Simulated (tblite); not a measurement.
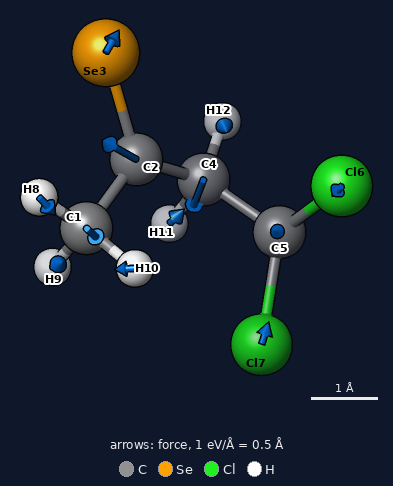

Starting geometry of C4H5Cl2Se (multiplicity 2) with the computed forces as blue arrows. A ball-and-stick model, seen at a tilt.

Method: GFN2-xTB geometry optimisation, gas phase in tblite 0.8.0. 

What follows when this structure is relaxed?

It isn't relaxed: the largest force vector, on C4, is 2.12 eV/Å. The final displacements have little in common with the starting forces (cosine between the two patterns 0.15). After 96 geometry steps the energy has fallen by 0.480 eV. Se3 moves most after the best rigid fit: 0.87 Å. By element the largest moves are Se 0.87 Å, Cl 0.68 Å, H 0.61 Å, C 0.22 Å. Among the contacts that change: Se3–Cl6 4.170 → 3.328 Å, C5–Cl7 1.754 → 1.709 Å, C5–Cl6 1.743 → 1.703 Å, C2–C4 1.471 → 1.510 Å. Bond angles that change, for instance: C2–C4–C5 116.0° → 103.2°, C1–C2–Se3 112.2° → 123.4°, C1–C2–C4 123.4° → 116.2°. Among other motions, groups turn about C2–C4 by about 25°. The run took 1.2 s on 1 thread of Arm Neoverse N1, with other jobs on the host.
